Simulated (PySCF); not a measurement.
**C₅H₉FO₃Si (SMILES CCOC1=C(O[SiH2]O)[C@H]1F): density, localisation and related maps**

```xyz
19

C    -2.4428    0.5727    0.8204
C    -2.4216   -0.7840    0.1286
O    -1.8514   -0.7285   -1.1777
C    -0.5578   -0.4209   -1.2111
C     0.5624   -0.0243   -0.6583
O     1.2623    0.3515    0.3970
Si    2.8912    0.2504    0.6431
O     3.0967    0.9167    2.0983
C     0.6271   -0.3536   -2.1011
F     1.2474   -1.5463   -2.4799
H    -1.4298    0.9135    1.0178
H    -2.9442    1.3055    0.1928
H    -2.9751    0.4903    1.7637
H    -3.4366   -1.1518   -0.0364
H    -1.8675   -1.5095    0.7370
H     3.3090   -1.1297    0.7997
H     3.5651    0.9966   -0.4149
H     2.5959    1.6746    2.3891
H     0.7599    0.3509   -2.9155
```

Geometry: GFN2-xTB.

Method: PBE0/pcSseg-1, SCF density, gas phase, non-relativistic (PySCF).

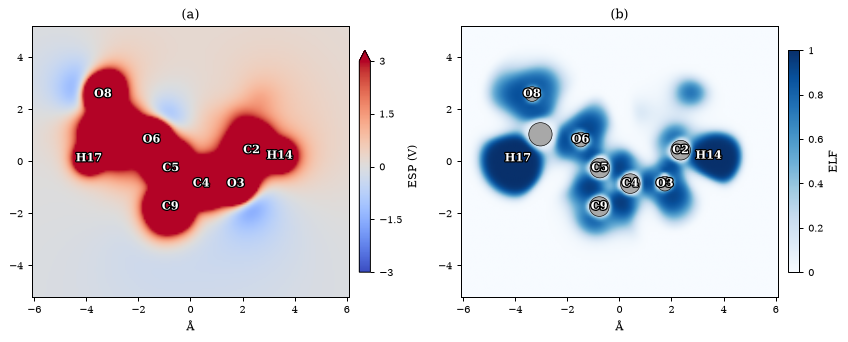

Figure 1. (a) electrostatic potential; (b) ELF on the plane of atoms C4, C5 and O6. Grey discs cover the atomic cores in the ELF map.

Question: Read the bonding off the picture.

Answer:
- The plane passes through C, O and H nuclei.
- C–C (1.31 Å): the ELF peaks at about 0.80 between the atoms; a multiple bond.
- C–O (1.32 Å): the ELF peaks at about 0.85 between the atoms, as expected for a polar covalent bond.
- C–O (1.43 Å): the ELF peaks at about 0.90 between the atoms (a polar covalent bond).
- C–C (1.48 Å): the ELF peaks at about 0.85 between the atoms; a covalent bond.
- The ELF also peaks beside O3, O6 and O8, away from the bonds: lone-pair regions.
- In this plane, outside the dense part of the molecule, the potential is most negative (−1.5 V) near O3.

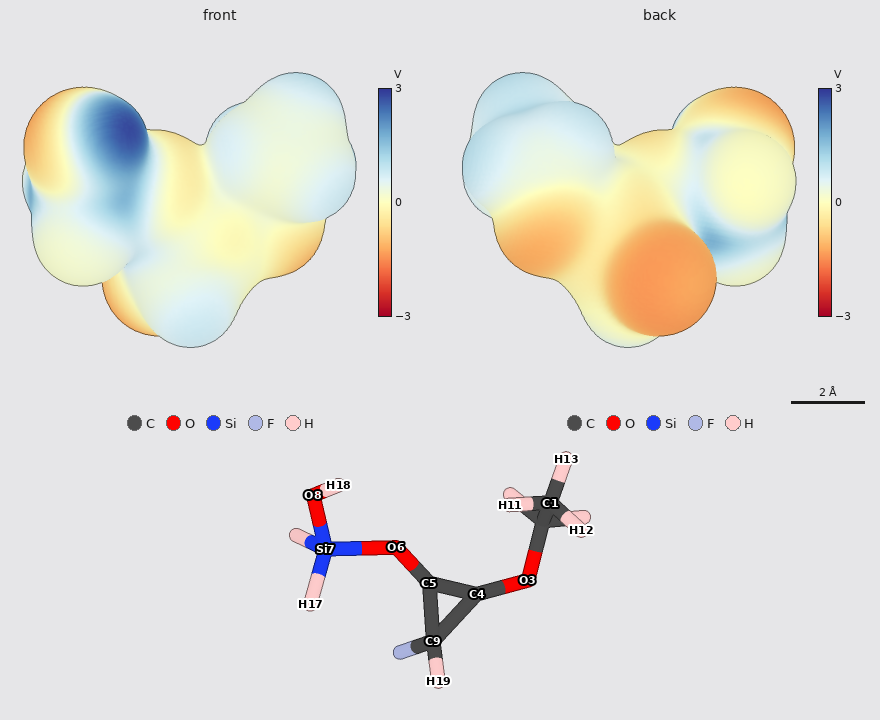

Figure 2. The molecular electrostatic potential painted on the density surface at 0.002 e/bohr³, seen from the front and from behind; red is negative and blue positive. The bare structure is drawn below in the same view.

Question: Which sites attract a positive test charge, and which a negative one?

Answer: A positive charge is drawn to the negative regions and a negative charge to the positive ones. The most negative region (about −1.4 V) lies over F10, the most positive (about +2.6 V) over H18.

Run time: the PBE0/pcSseg-1 NMR shielding run behind this (19 atoms in its input) took 62 s on one thread of Arm Neoverse V1, with a peak memory of 1.1 GiB. The host was shared with other jobs.
